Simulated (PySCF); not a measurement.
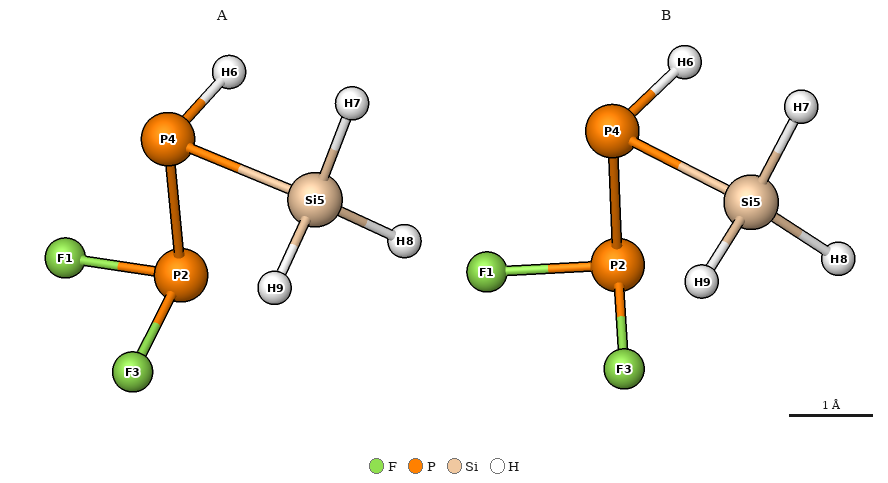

Two geometries of SiH₃PHPF₂, drawn at one scale. One is the start of a relaxation, the other its converged end. Style: ball-and-stick. Shown from a free direction.

The calculation used PBE0-D3(BJ)/def2-SVP geometry optimisation, gas phase (PySCF). 

Which one is relaxed?

Structure B is the relaxed one. The start comes from GFN2-xTB. Over 13 geometry steps the energy falls by 0.129 eV. F3 moves most after the best rigid fit: 0.59 Å. By element the largest moves are F 0.59 Å, H 0.25 Å, P 0.25 Å, Si 0.10 Å. Among the contacts that change: P2–P4 2.183 → 2.238 Å, P4–H6 1.392 → 1.430 Å, Si5–H7 1.461 → 1.492 Å, Si5–H8 1.466 → 1.494 Å. Bond angles that change, for instance: F1–P2–F3 94.0° → 97.4°, P2–P4–Si5 92.4° → 95.1°, P2–P4–H6 90.0° → 92.0°. Among other motions, groups turn about P2–P4 by about 30°.

Timing: the PBE0-D3(BJ)/def2-SVP geometry optimisation behind this (9 atoms in its input) took 58 s of wall time on one thread of Arm Neoverse V1, with a peak memory of 0.42 GiB. The host was shared with other jobs.
